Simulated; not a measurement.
# Ge₂HN: what the fields show

Input

```
crystal:
  periodic: [false, false, false]
  atoms:
    - {symbol: Ge, position_ang: [-0.520534, -0.063386, 0.476108]}
    - {symbol: Ge, position_ang: [0.864820, -1.385115, -1.288819]}
    - {symbol: N, position_ang: [-0.026142, 0.177477, -1.237284]}
    - {symbol: H, position_ang: [0.381136, -1.675166, 0.469805]}
basis:
  gaussian:
    orbitals: def2-TZVPD
output: {forces: true, orbitals: {seedname: orbitals}}
hamiltonian:
  xc: {name: PBE0}
total_charge: 0
```

Run with:

```sh
dft run input.yaml --threads 2 --pin off --max-ram 4350MiB --events-out events.jsonl --progress --plain --runs-dir runs
```

Geometry: PBE0-D4/def2-TZVP.

All numbers below come from an electronic-structure code, isolated molecule in a Gaussian basis; Kohn-Sham density functional theory, functional PBE0.

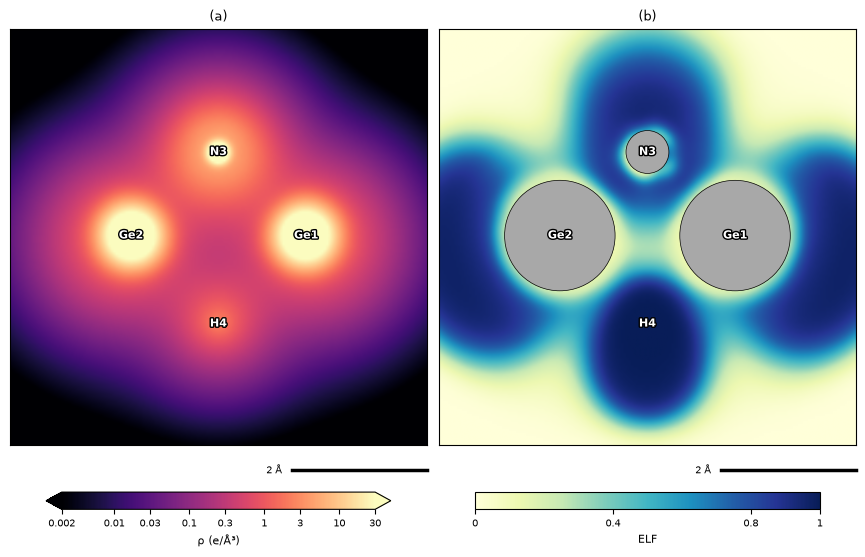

Figure 1. (a) electron density; (b) ELF on the molecular plane. Grey discs cover the atomic cores in the ELF map.

Q: What do the fields say about this system?

A: Atoms in the plane: Ge, N and H. Ge–N (1.80 Å): the density is about 1 e/Å³ at the midpoint; the ELF peaks at about 0.85 in the valence shell of N, 0.6 Å from its nucleus, and is about 0.40 at the midpoint. Ge–Ge (2.60 Å): ρ at the midpoint is about 0.42 e/Å³; the ELF is about 0.35 at the midpoint. Ge–H (1.85 Å): ρ at the midpoint is about 0.53 e/Å³; the ELF climbs to about 1 towards the hydrogen. The ELF also peaks beside N3, away from the bonds: lone-pair regions.

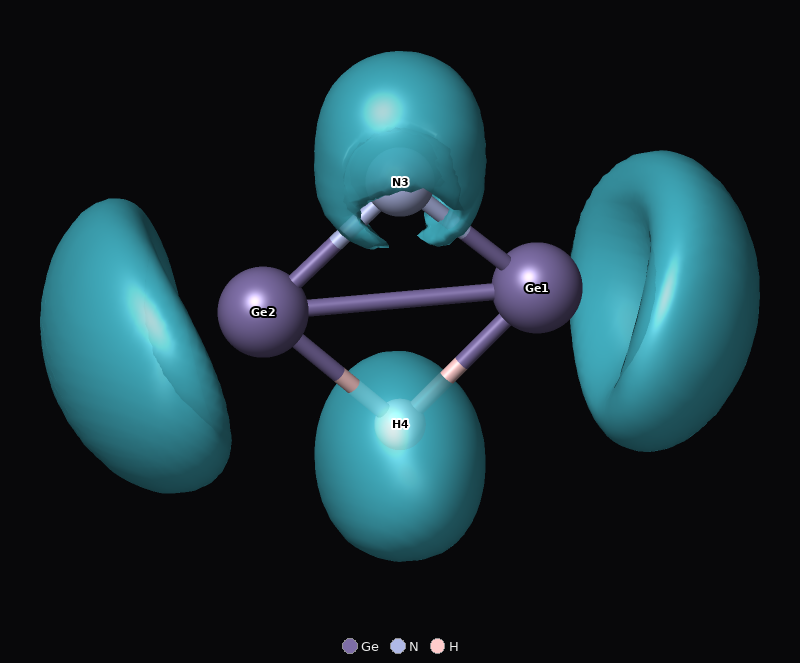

Figure 2. Isosurface of the electron localisation function at 0.8 (cyan), seen at an oblique angle. Core shells and regions of very low density are left out.

Q: Where are the electrons localised?

A: At this value the surface marks out one region around a hydrogen nucleus, two lobes on Ge, pointing away from the bonds (lone pairs) and one lobe on N, pointing away from the bonds (lone pairs).

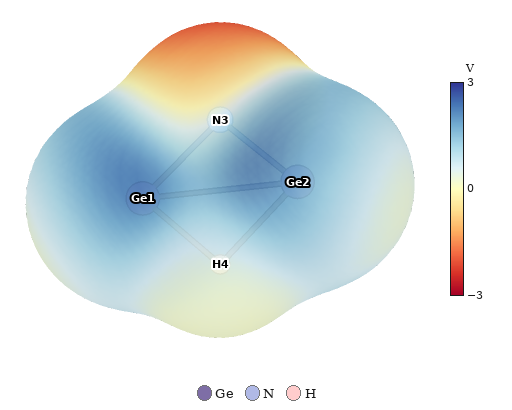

Figure 3. The molecular electrostatic potential painted on the density surface at 0.004 e/bohr³, seen at a tilt; the colour scale runs from red (negative) to blue (positive).

Q: Describe the electrostatic potential map.

A: The most negative region (about −2.2 V, or −51 kcal/mol for a unit charge) lies over N3, the most positive (about +2.3 V, or +53 kcal/mol for a unit charge) over Ge1 and Ge2. N3 is a likely acceptor of a hydrogen bond.

Time and hardware: the run behind this (4 atoms in its input) needed 6.9 s of wall time on 2 threads of Arm Neoverse N1. The host was shared with other jobs. The program was a development build.
